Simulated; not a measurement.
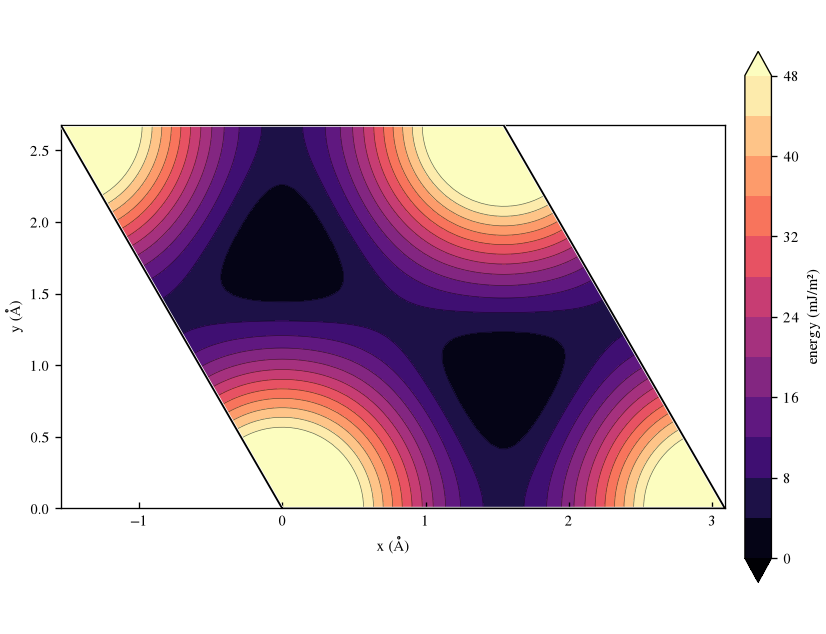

Energy landscape of a bilayer of two SnO₂ sheets of the 1H type (6 atoms in the cell). 
- The upper layer of a bilayer is slid over the lower one; relaxed at each slide: nothing; the origin of the map has O6 above O2; the distance between the facing planes is held at 2.95 Å.
- Places are given modulo a cell vector. The map is drawn in real space over the plane of the slide.
- The scan uses a 6 × 6 grid; 7 points were computed and 29 follow by symmetry.
- All energies are given in mJ/m² relative to the lowest grid point.
- At a held distance the lowest stacking need not be the one that binds best once the distance relaxes.
- Computed with DFT PBE+D3(BJ), scalar-relativistic, plane waves, PAW. Settings: cutoff 420 eV, k-mesh 9×9×1, gaussian smearing 0.05 eV, no spin polarisation.

Drawn: filled contours, the outline of one cell of the plane, one colour for all values above the top of the scale. Between grid points the surface is interpolated. 

**Describe this landscape.**

The lowest grid point is at (2/6, 4/6) of the cell vectors; the map holds 2 wells of about this depth. The highest grid point, (0/6, 0/6) of the cell vectors, lies 66.1 mJ/m² above the lowest. On the interpolated surface the easiest way out of the lowest well to a well of about the same depth near (4/6, 2/6) of the cell vectors passes a barrier of about 6.8 mJ/m². Facing atoms of the upper layer at the lowest point: O above a hollow, the Sn behind them above O; at the highest: O above O, the Sn behind them above Sn.

Grid values (mJ/m²):

```tsv
second ↓, first →	0/6	1/6	2/6	3/6	4/6	5/6
5/6	50.9	28.6	6.9	6.9	28.6	50.9
4/6	21.2	6.9	0.0	6.9	21.2	28.6
3/6	6.8	6.9	6.9	6.8	6.9	6.9
2/6	21.2	28.6	21.2	6.9	0.0	6.9
1/6	50.9	50.9	28.6	6.9	6.9	28.6
0/6	66.1	50.9	21.2	6.8	21.2	50.9
```

The input of one point:

```yaml
crystal:
  lattice:
    - [3.0899079912, 0.0, 0.0]
    - [-1.5449539956, 2.6759388157, 0.0]
    - [0.0, 0.0, 22.421462272]
  atoms:
    - { symbol: Sn, position: [0.0, 0.0, 0.2555750155] }
    - { symbol: O, position: [0.3333333333, 0.6666666667, 0.3104494725] }
    - { symbol: O, position: [0.3333333333, 0.6666666667, 0.2007005585] }
    - { symbol: Sn, position: [0.3333333333, 0.6666666667, 0.4968942957] }
    - { symbol: O, position: [0.6666666667, 1.3333333333, 0.5517687527] }
    - { symbol: O, position: [0.6666666667, 1.3333333333, 0.4420198387] }
basis:
  ecutwfc: 420
kpoints:
  mp_grid: { grid: [9, 9, 1] }
hamiltonian:
  xc: pbe
  pseudopotentials: { kind: paw, paw: { folder: soft_1 } }
  dispersion: d3bj
scf:
  occupations: { method: gaussian, width: 0.05 }
output:
  forces: true
  eigenvalues: true
efield:
  axis: 3
  dipole_correction: true
  ramp_width: 0.04
```

The whole map (7 points run) took 2.1 min on 1 thread of Arm Neoverse V2, on a shared host.
